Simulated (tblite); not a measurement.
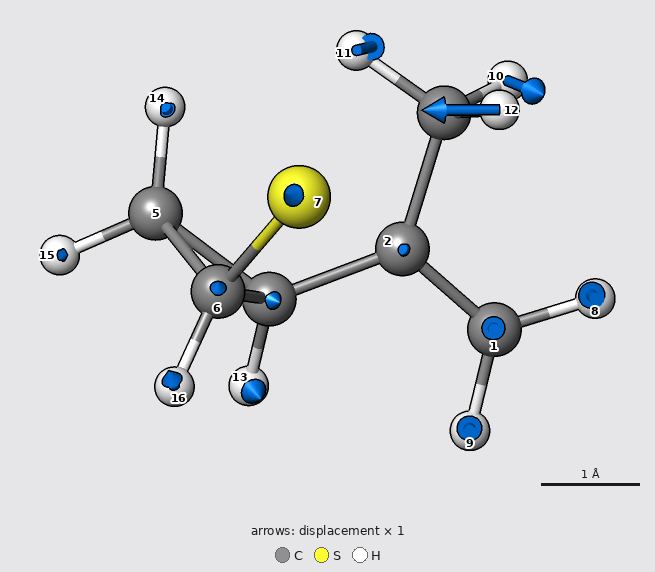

This is a relaxation of C6H9S (charge −1). The starting structure is drawn; blue arrows show the displacements, at their true length. The two geometries are superimposed by the best rigid fit.

A ball-and-stick model, seen at a tilt.

The calculation used GFN2-xTB geometry optimisation, gas phase in tblite. 

Q: What happened in the run?

A: The atom that moves furthest after the best rigid fit is an H atom (0.82 Å). Largest moves by element: H 0.82 Å, C 0.32 Å, S 0.29 Å. Some distances before and after: C–H 1.125 → 1.089 Å, C–C 1.519 → 1.543 Å, C–H 1.097 → 1.079 Å, C–H 1.106 → 1.091 Å. Among the angles between lasting bonds that change: C–C–C 113.8° → 124.3°, C–C–S 114.3° → 122.9°, S–C–H 118.8° → 111.3°. Groups turn about C–C by about 55°. After 77 geometry steps the energy has fallen by 13.5 kcal/mol. The run took 0.45 s on 1 thread of Arm Neoverse V1 (shared host).
